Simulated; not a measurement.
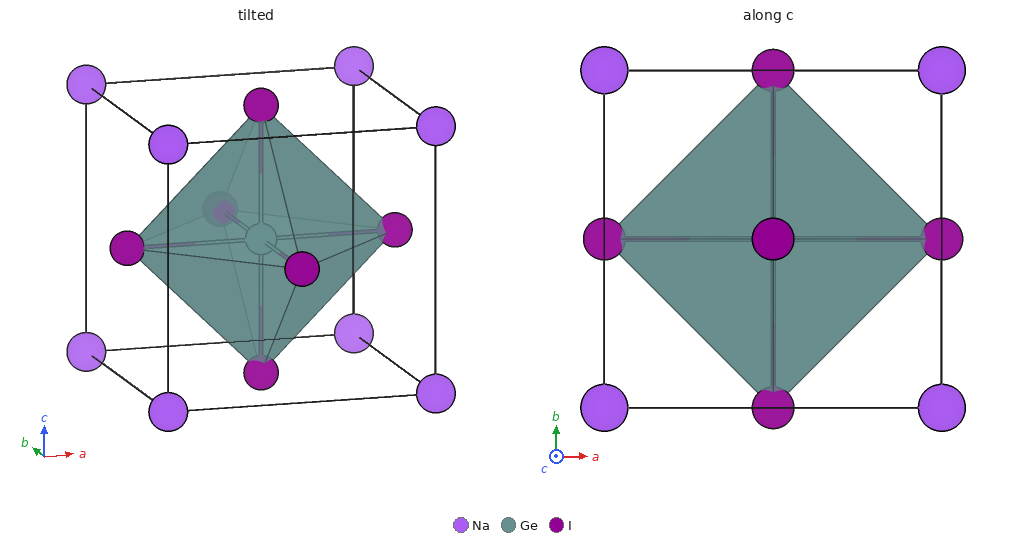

This polyhedral model is shown slightly off an axis and along the c axis. The lines enclose the conventional unit cell; boundary atoms appear with their images.

NaGeI3, space group P4/mmm (No. 123), a = 5.889 Å, b = 5.889 Å, c = 5.771 Å, α = 90.00°, β = 90.00°, γ = 90.00°. Provenance: a structure type filled with these elements by a generator (whether the compound takes this form wasn't checked). The cell was then strained or its atoms displaced on purpose. A calculation with the program used it as input.

This one geometry was computed with an electronic-structure code (DFT, plane waves, PAW) at three levels of theory: r2SCAN, HSE06 and PBE. It was relaxed with r2SCAN and then strained.

> How does the band gap change with the level of theory?

PBE: a gap of 0.28 eV, direct; r2SCAN: a gap of 0.32 eV, direct; HSE06: a gap of 0.62 eV, direct.

> Collect the results in a table.

| level | cutoff (eV) | k-mesh of the run's cell | gap (eV) | pressure (GPa) |
| --- | --- | --- | --- | --- |
| r2SCAN | 500 | 4×4×4 | 0.32 | 0.4 |
| HSE06 | 420 | 4×4×4 | 0.62 | 0.4 |
| PBE | 420 | 4×4×4 | 0.28 | 0.8 |

Gaps are taken on the k-mesh, the band path or extra points of each run.

Wall time of the runs with 5 atoms in the input: PBE single point, 3.8 s; r2SCAN single point, 8.3 s; HSE06 single point, 2.2 min. They ran on 4 threads of Arm Neoverse V1. This isn't a like-for-like benchmark. The hosts were shared with other jobs. The program was a development build.
